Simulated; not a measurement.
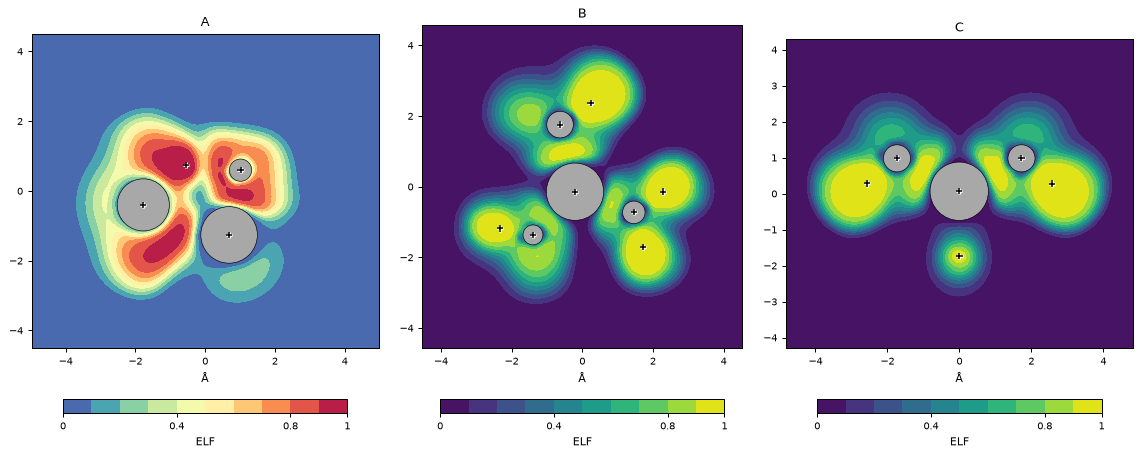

The electron localisation function of 3 systems, each on a plane through atoms (crosses mark nuclei in the plane; grey discs cover the cores).

All numbers below come from RKS PBE0-D4/def2-TZVPP.

System 1: CH9AlAsN, the plane of atoms Al1, As7 and H6. A transition-state structure; geometry: PBE0-D4/def2-TZVP.

```xyz
13

Al   -0.3472    0.4225    1.4318
N     0.6209   -0.6973    0.2559
C    -0.0345   -1.7650   -0.4861
H    -1.8745    0.0260    1.6045
H     0.5796    1.0620    2.5514
H     0.6385    0.5506   -0.6937
As   -0.1473    2.0298   -0.6097
H     1.5478   -0.9749    0.5552
H    -0.9448   -1.3761   -0.9537
H    -0.3353   -2.6100    0.1431
H     0.6046   -2.1480   -1.2872
H     0.7953    3.1886   -0.7704
H    -1.1026    2.2920   -1.7411
```

System 2: CH6AlNO···H2, the plane of atoms O2, Al1 and N4. The reactant side of a reaction path; geometry: PBE0-D4/def2-TZVP.

```xyz
12

Al    0.2775   -0.0448   -0.4747
O     1.7810    0.7531   -0.5687
C    -0.0951   -1.4722    0.7959
N    -0.9106    0.4661   -1.6761
H     0.1053    2.0087    1.3564
H    -0.5892    1.8052    1.5486
H     2.5261    0.5283   -0.0161
H     0.2635   -1.2245    1.7991
H     0.3977   -2.4044    0.5023
H    -1.1658   -1.6816    0.8690
H    -1.8392    0.0895   -1.7646
H    -0.7514    1.1765   -2.3713
```

System 3: C3H12AlN, the plane of atoms Al1, C3 and H10. A transition-state structure; geometry: PBE0-D4/def2-TZVP.

```yaml
atoms:
  - { symbol: Al, position_ang: [-0.0142, -0.3557, -0.0355] }
  - { symbol: C, position_ang: [0.1311, 1.7565, 0.4946] }
  - { symbol: C, position_ang: [-1.6260, -1.0658, 0.8184] }
  - { symbol: C, position_ang: [1.7662, -1.1501, 0.1416] }
  - { symbol: H, position_ang: [-0.1309, 1.2618, -0.8203] }
  - { symbol: N, position_ang: [-0.3407, 0.3629, -1.7852] }
  - { symbol: H, position_ang: [-0.7623, 2.3627, 0.6621] }
  - { symbol: H, position_ang: [0.3917, 1.3335, 1.4784] }
  - { symbol: H, position_ang: [0.9670, 2.4137, 0.2392] }
  - { symbol: H, position_ang: [-2.5062, -0.4430, 0.6298] }
  - { symbol: H, position_ang: [-1.5150, -1.1447, 1.9045] }
  - { symbol: H, position_ang: [-1.8576, -2.0715, 0.4511] }
  - { symbol: H, position_ang: [1.8074, -2.1367, -0.3328] }
  - { symbol: H, position_ang: [2.5445, -0.5364, -0.3233] }
  - { symbol: H, position_ang: [2.0514, -1.2918, 1.1891] }
  - { symbol: H, position_ang: [-1.2636, 0.3724, -2.1966] }
  - { symbol: H, position_ang: [0.3573, 0.3320, -2.5151] }
```

> Match each panel to its system.

Panel A is system 1, CH9AlAsN: the plane holds Al, N, H and As. Al–N (1.89 Å): the ELF peaks at about 0.95 in the valence shell of N, 0.7 Å from its nucleus, and is about 0.75 at the midpoint. Panel B is system 2, CH6AlNO···H2: the plane holds Al, O, C, N and H. Al–O (1.70 Å): the ELF peaks at about 0.85 in the valence shell of O, 0.6 Å from its nucleus, and is about 0.50 at the midpoint. Panel C is system 3, C3H12AlN: the plane holds Al, C and H. C–Al (1.96 Å): the ELF peaks at about 0.95 between the atoms: a shared but strongly polarised pair.

Timing: 3 timed runs behind this (PBE0-D4/def2-TZVPP; inputs of 12 to 17 atoms) needed 1.9 to 2.9 s of wall time each, on 4 to 8 threads of Arm Neoverse V2 or virtual AMD Turin. Launch command of the longest: `dft run in.yaml --threads 8 --pin off --events-out ev --progress --plain --max-ram 19148MiB`. The hosts were shared with other jobs. The program was a development build.
